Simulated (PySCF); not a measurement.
**C$_{5}$H$_{5}$N, SMILES `c1ccncc1`: what the electrons do**

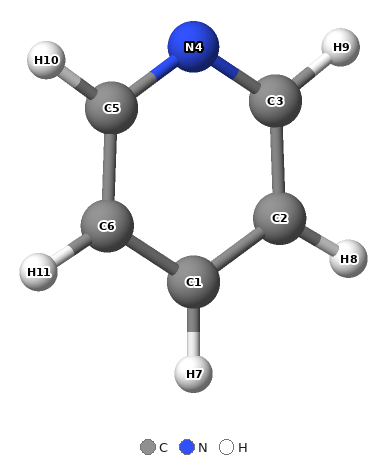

The molecule, with its atoms numbered as below. No frequency check shows the geometry to be a minimum.

Cartesian coordinates (Å):

```
C1      -0.0024    1.3736    0.0000
C2      -1.1932    0.6649    0.0000
C3      -1.1321   -0.7208    0.0000
N4       0.0025   -1.3989    0.0000
C5       1.1345   -0.7170    0.0000
C6       1.1909    0.6689    0.0000
H7      -0.0043    2.4544    0.0000
H8      -2.1449    1.1736    0.0000
H9      -2.0334   -1.3205    0.0000
H10      2.0379   -1.3136    0.0000
H11      2.1409    1.1809    0.0000
```

Part 1: Bonding charge

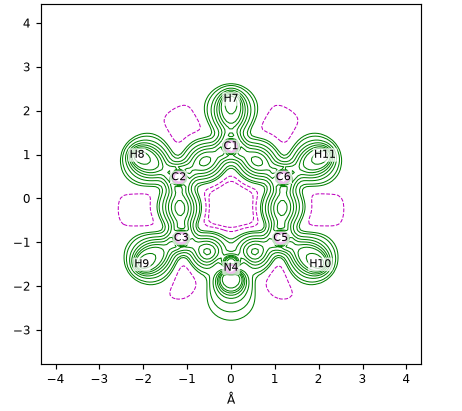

Deformation density (molecule less spherical, spin-averaged free atoms) in the molecular plane; contours at ±0.05 to ±0.8 e/Å³; solid green lines: gain, dashed magenta lines: loss.

Level of theory: ωB97X/6-311G** (PySCF), at a geometry from GFN2-xTB.

**Describe the bonding that the map shows.**

C3–H9 and C5–H10: +0.79 e/Å³ at the bond critical point (bond length 1.08 Å, Mayer order 1.0). C1–H7: +0.76 e/Å³ at the bond critical point (bond length 1.08 Å, Mayer order 1.0). C2–H8 and C6–H11: +0.75 e/Å³ at the bond critical point (bond length 1.08 Å, Mayer order 1.0). C2–C3 and C5–C6: +0.66 e/Å³ at the bond critical point (bond length 1.39 Å, Mayer order 1.4). C1–C2 and C1–C6: +0.64 e/Å³ at the bond critical point (bond length 1.39 Å, Mayer order 1.4). N4–C5 and C3–N4: +0.52 e/Å³ at the bond critical point (bond length 1.32 Å, Mayer order 1.5). In all, 2.8 electrons gather in the regions of gain relative to the promolecule.

**Where do the Hirshfeld charges lie?**

The highest Hirshfeld charge is on H7 (+0.06 e), the lowest on N4 (−0.16 e).

```csv
atom,charge (e)
C1,−0.03
C2,−0.06
C3,+0.01
N4,−0.16
C5,+0.01
C6,−0.06
H7,+0.06
H8,+0.06
H9,+0.05
H10,+0.05
H11,+0.06
```

Part 2: Bond critical points

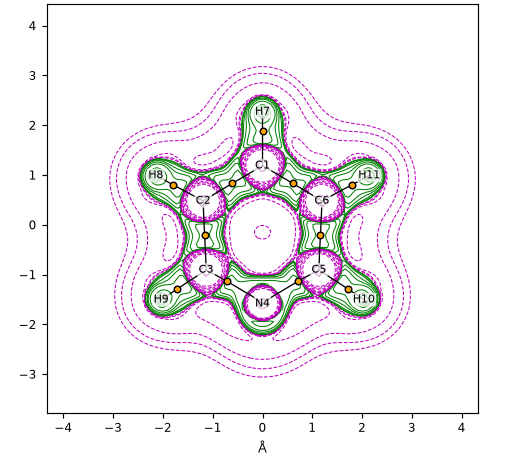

Negative Laplacian of the density (−∇²ρ) in the molecular plane (solid green lines positive, dashed magenta lines negative, contours at ±0.02 to ±8 a.u.), with bond paths and bond critical points (dots).

**Sort the bonds in the plane by the sign of ∇²ρ at their critical points.**

Concentrated (∇²ρ < 0): N4–C5 and C3–N4 (−0.95 a.u.); C2–C3 and C5–C6 (−0.91 a.u.); C1–C2 and C1–C6 (−0.90 a.u.); C3–H9 and C5–H10 (−1.02 a.u.); C1–H7 (−1.00 a.u.); C2–H8 and C6–H11 (−1.00 a.u.). At none is it depleted.

**Where along C3–H9 does the critical point lie?**

0.70 Å from C3 and 0.39 Å from H9.

Part 3: Local ionisation energy

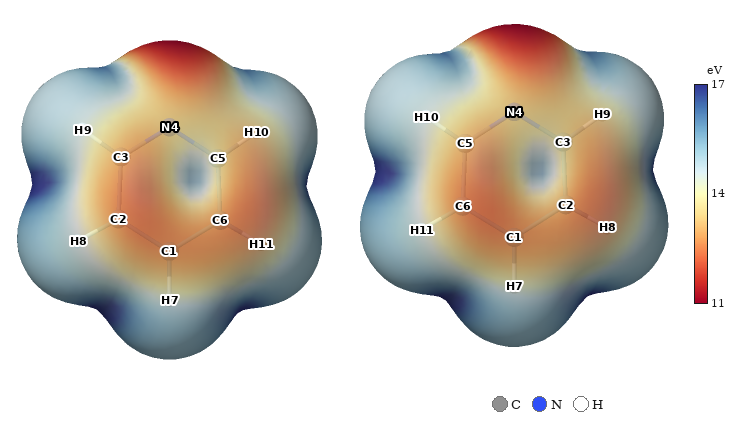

Average local ionisation energy on the surface of electron density 0.001 a.u. (back view left, front view right).

**Locate the minima of the map.**

The lowest value is 11.0 eV, 1.9 Å from N4. Further minima include 12.2 eV, off the molecular plane, over C2 (2.0 Å), and at like points elsewhere; 14.8 eV, 1.3 Å from H10. For comparison, the highest occupied orbital lies at −9.7 eV.

**What volume does the surface enclose, and what is the dipole moment?**

About 110 Å³; the dipole moment is 2.2 D.

Part 4: Excited states

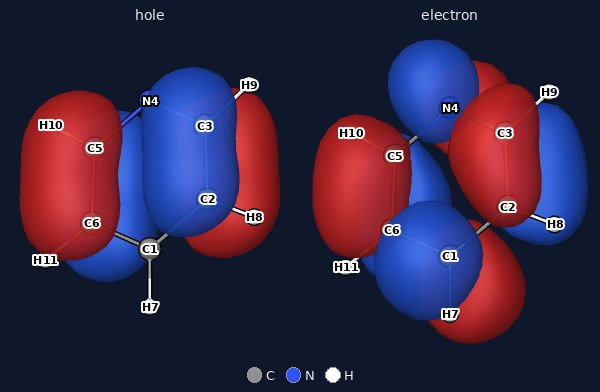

Leading natural transition orbital pair of S₃ (full linear response singlet states); the surfaces enclose about 85 % of each orbital's density.

Method: PBE/def2-SVP; geometry: GFN2-xTB; program: PySCF. Without diffuse functions Rydberg states are missing, so the states' numbers hold for this basis only.

**Characterise the state.**

5.57 eV (223 nm), f = 0.021, π → π*; the leading pair carries 69 %; hole on C2 and C6 (18 % each), C3 and C5 (17 % each) and C1 (12 %), electron on C1 (20 %), N4 (17 %) and C2, C3, C5 and C6 (13 % each) (shares are of the whole state, not of the leading pair alone); their centroids lie 0.1 Å apart. In canonical orbitals it is mainly HOMO−1 → LUMO (69 %). The HOMO–LUMO gap is 4.00 eV.

Part 5: Removing or adding an electron

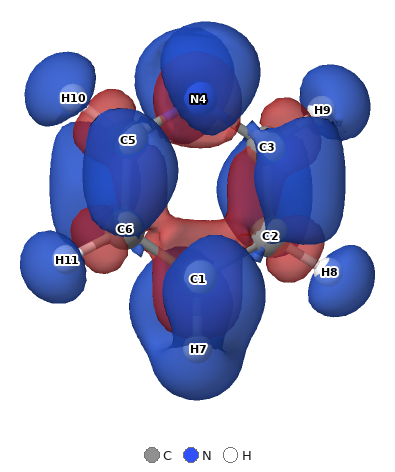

Fukui function f⁺ = ρ(N+1) − ρ(N) at fixed geometry, surfaces at ±0.015 e/Å³ (blue positive, red negative).

Method: HF/def2-SVP; geometry: GFN2-xTB; program: PySCF.

**On which atoms does the density change most on addition of an electron?**

f⁺ (Hirshfeld-condensed) is largest on N4 (0.17), C1 (0.17) and C3 and C5 (0.10 each); the vertical electron affinity is −2.17 eV (the stability of the anion's solution wasn't checked; negative, but this basis has no diffuse functions, so it doesn't show that the anion is unbound). Condensed values hint at sites of nucleophilic attack but needn't mark the atom that reacts. Shares this close don't rank the sites. Orbital relaxation makes it negative in places (0.22 e in all).

Part 6: Magnetic shielding

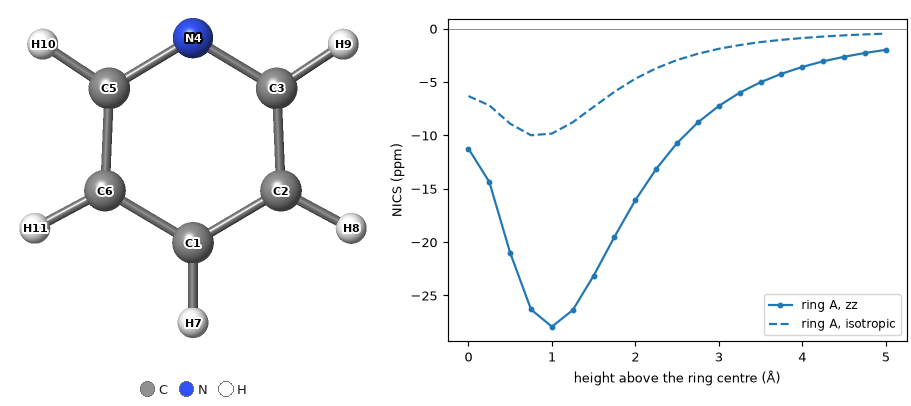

GIAO NICS scans along the ring normals; ring A: 6-membered ring C1/C2/C3/N4/C5/C6.

PySCF calculation, BP86/6-31+G*, gas phase; geometry: GFN2-xTB.

**What does each scan say about the ring current?**

Ring A is strongly diatropic (aromatic): NICSzz reaches −27.9 ppm at 1.00 Å; NICS(0) = −6.3, NICS(1) = −9.8, NICS(1)zz = −27.9 ppm.

**What absolute proton shieldings does the same calculation give?**

From 23.4 ppm (H9 and H10) to 25.1 ppm (H8 and H11).

Part 7: The π system

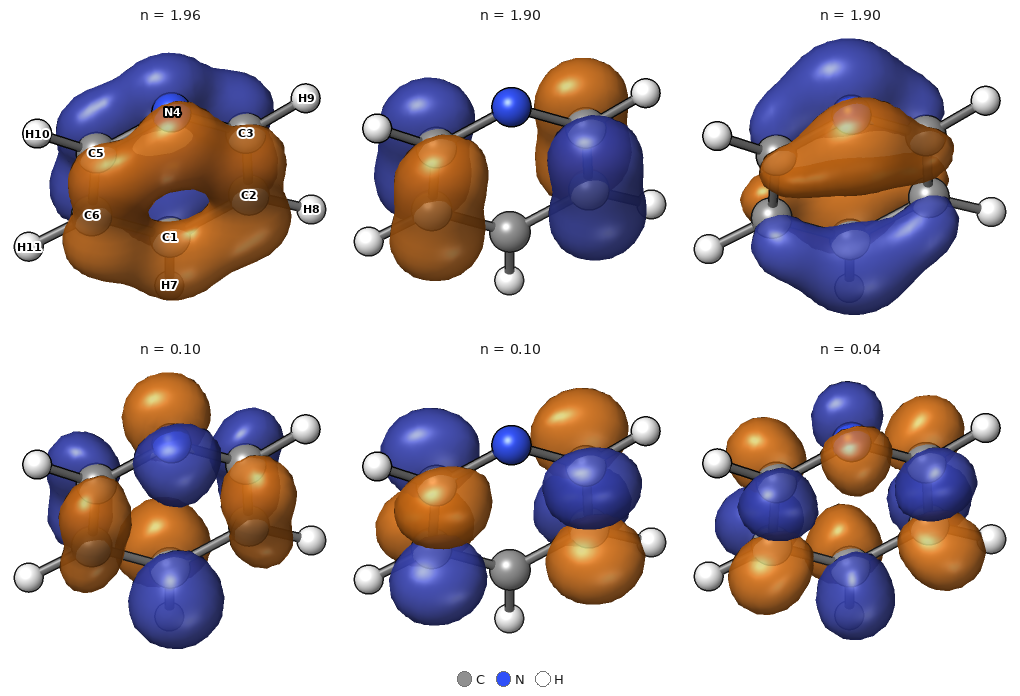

Natural orbitals of the π active space, CASSCF(6,6), singlet state, in order of falling occupation.

Level of theory: def2-SVP basis (PySCF), at a geometry from GFN2-xTB.

**How multiconfigurational is the state?**

The leading determinant weighs 0.89; the effective number of unpaired electrons, Σ n²(2−n)², is 0.15; the most occupied of the weakly occupied orbitals holds 0.10 e, as in an ordinary closed-shell π system. The active space lowers the energy by 2.06 eV against Hartree–Fock.

**Where does the lowest triplet lie relative to the singlet, at this geometry and within this active space?**

4.63 eV above it by strongly contracted NEVPT2 (+4.08 eV by CASSCF); a small basis tends to put such gaps a few tenths of an eV too high. This is a vertical energy for π states alone; a state that uses lone pairs or σ orbitals may lie lower.

The PySCF runs shown took 6.3 s, 30 s, 8.6 s, 11 s and 9.9 s on 1 thread of AMD EPYC 9R45 96-Core Processor (Zen 5), with other jobs on the host.
